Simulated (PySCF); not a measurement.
# Run report: C₅H₁₀B₂Cl₂, NMR shielding calculation

C₅H₁₀B₂Cl₂, computed with GIAO B97-2/pcSseg-1 NMR shielding, non-relativistic, gas phase (PySCF 2.14.0).

The geometry comes from this level: PBE0-D3(BJ)/def2-SVP. It belongs to a series of runs on one base structure; here: H on C replaced by BCl2. Figures and captions count atoms from 1; the log counts them from 0 in places.

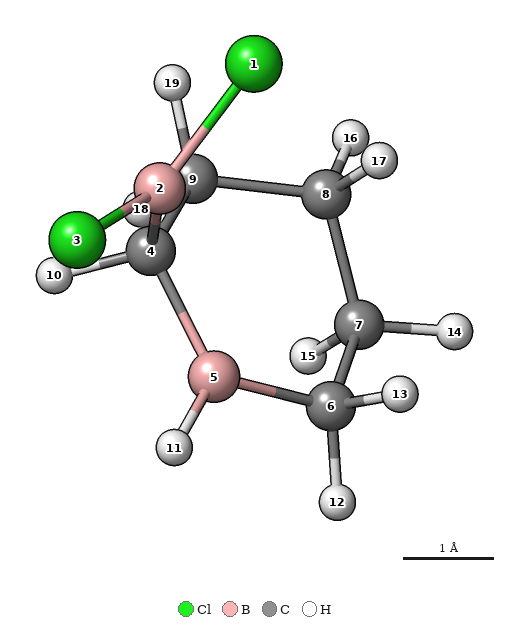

*The structure (ball-and-stick view, seen at a tilt; atoms are numbered from 1 in the order of the input).*

Bond lengths as drawn: B–C 1.56 to 1.58 Å, B–Cl 1.76 Å, B–H 1.21 Å, C–C 1.52 to 1.54 Å and C–H 1.10 to 1.11 Å.

Key numbers:

- outcome: converged
- total energy: −1166.662026 hartree
- HOMO: −7.94 eV
- LUMO: −1.63 eV
- dipole moment: 2.07 D
- isotropic shielding, Cl: 680.3 to 681.7 ppm
- isotropic shielding, B: 20.0 to 42.0 ppm
- isotropic shielding, C: 128.5 to 158.7 ppm
- isotropic shielding, H: 24.0 to 30.7 ppm
- hardware: 1 CPU thread, shared host
- wall time: 70 s
- peak memory: 1.1 GiB

The input:
```
{"job": {"kind": "nmr", "xc": "B97-2", "basis": "pcSseg-1", "pop": false}, "charge": 0, "multiplicity": 1}
Cl     4.453178     0.820229     2.663493
B      4.742897     1.065864     0.944737
Cl     6.264938     1.823583     0.497236
C      3.697070     0.642758    -0.128882
B      3.114779     1.989150    -0.711102
C      1.612487     2.352280    -0.504803
C      0.694836     1.206619    -0.080206
C      1.381871     0.255499     0.892505
C      2.631717    -0.382613     0.293417
H      4.341673     0.280390    -0.956298
H      3.862047     2.768911    -1.259133
H      1.208374     2.933028    -1.350733
H      1.687425     3.103976     0.314956
H     -0.238018     1.593700     0.361615
H      0.388799     0.638180    -0.976560
H      0.681379    -0.536142     1.203973
H      1.656319     0.799436     1.813887
H      2.334003    -0.963393    -0.596678
H      3.052941    -1.110668     1.004884
```

The first line tells a small driver script what to run in PySCF; the rest is the geometry in Å.

Launch command:
```bash
OMP_NUM_THREADS=1 python <driver script> task.json out
```

What the program printed:
```
coarse grid: 17056 points
cycle   1  E = -1166.5712440417  dE =  9.458e-01  |g| = 4.939e-01  |ddm| = 3.887e+00
cycle   2  E = -1166.5432218509  dE =  2.802e-02  |g| = 6.097e-01  |ddm| = 1.010e+00
cycle   3  E = -1166.6381955105  dE = -9.497e-02  |g| = 6.490e-02  |ddm| = 5.971e-01
cycle   4  E = -1166.6391985206  dE = -1.003e-03  |g| = 1.825e-02  |ddm| = 9.135e-02
cycle   5  E = -1166.6392705550  dE = -7.203e-05  |g| = 6.034e-03  |ddm| = 2.279e-02
cycle   6  E = -1166.6392790360  dE = -8.481e-06  |g| = 2.214e-03  |ddm| = 7.987e-03
final grid: 155672 points
cycle   7  E = -1166.6620206411  dE = -7.237e-05  |g| = 5.763e-03  |ddm| = 3.631e-02
cycle   8  E = -1166.6620192370  dE =  1.404e-06  |g| = 4.938e-03  |ddm| = 1.016e-02
cycle   9  E = -1166.6620248756  dE = -5.639e-06  |g| = 1.624e-03  |ddm| = 6.531e-03
cycle  10  E = -1166.6620255096  dE = -6.341e-07  |g| = 2.044e-04  |ddm| = 1.789e-03
cycle  11  E = -1166.6620255191  dE = -9.490e-09  |g| = 5.176e-05  |ddm| = 2.681e-04
cycle  12  E = -1166.6620255197  dE = -5.921e-10  |g| = 2.077e-05  |ddm| = 6.968e-05
```

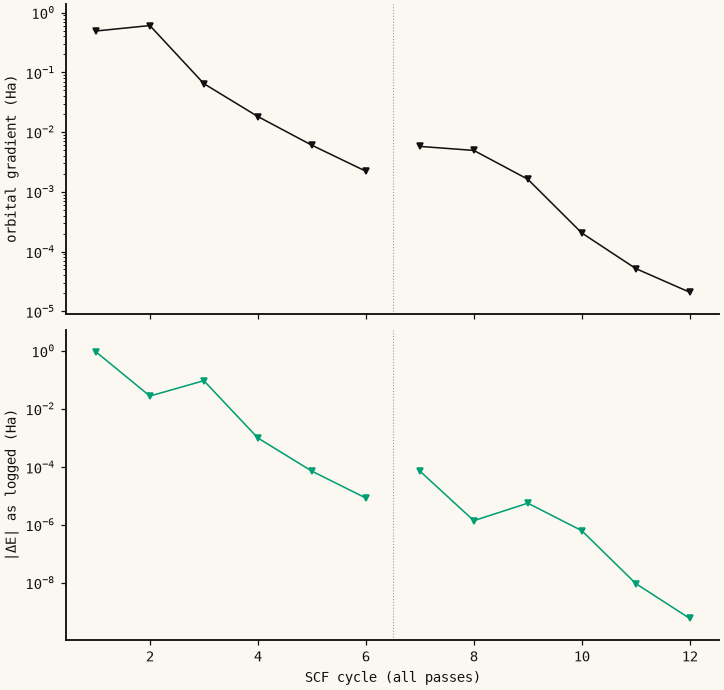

*Convergence of the self-consistent field: orbital gradient and size of the energy change against the SCF cycle. The dotted line marks the change from a coarse to the final integration grid.*

The first 6 cycles use a coarse grid, the final grid takes over at cycle 7, and the field converges after 12 cycles in all.

```
converged SCF energy = -1166.6620255197

GIAO shielding tensors (ppm)
atom      isotropic    diamagn.    paramagn.     s11        s22        s33       span
  0 Cl     681.740    1146.765    -465.025    390.548    755.909    898.763    508.215
  1 B       42.017     188.684    -146.667     -1.521     48.500     79.073     80.594
  2 Cl     680.311    1142.570    -462.258    422.323    766.613    851.997    429.674
  3 C      128.527     251.781    -123.254     77.770    125.533    182.279    104.509
  4 B       19.961     186.768    -166.808    -52.730     -2.698    115.309    168.039
  5 C      152.841     246.960     -94.119    125.501    153.847    179.174     53.673
  6 C      158.719     248.271     -89.552    149.398    158.611    168.148     18.751
  7 C      155.708     248.958     -93.250    150.490    158.195    158.437      7.947
  8 C      155.671     247.459     -91.787    145.005    160.469    161.540     16.535
  9 H       28.356      26.063       2.293     22.794     30.637     31.636      8.842
 10 H       24.038      27.292      -3.254     19.035     24.723     28.356      9.321
 11 H       29.188      28.347       0.841     24.397     27.903     35.263     10.866
 12 H       30.676      27.958       2.718     27.146     29.001     35.882      8.736
 13 H       29.601      33.176      -3.575     24.500     27.849     36.455     11.954
 14 H       30.047      33.989      -3.943     25.929     28.393     35.818      9.889
 15 H       29.701      34.009      -4.307     24.723     28.144     36.237     11.514
 16 H       29.538      33.028      -3.490     24.517     30.159     33.938      9.421
 17 H       29.924      32.668      -2.744     25.372     28.319     36.079     10.707
 18 H       29.185      31.243      -2.059     25.080     28.679     33.795      8.715
```

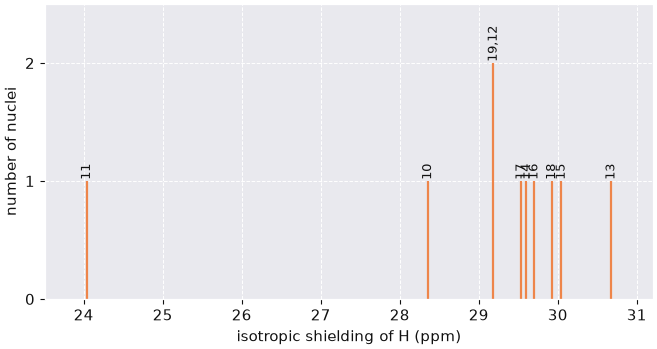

*Isotropic shieldings of the hydrogen nuclei in this fixed geometry, labelled by atom number; shielding grows to the right, so chemical shift grows to the left.*

The least shielded is H11 (24.0 ppm), the most shielded H13 (30.7 ppm).

Hardware: one thread of Arm Neoverse N1. The machine was shared with other jobs.
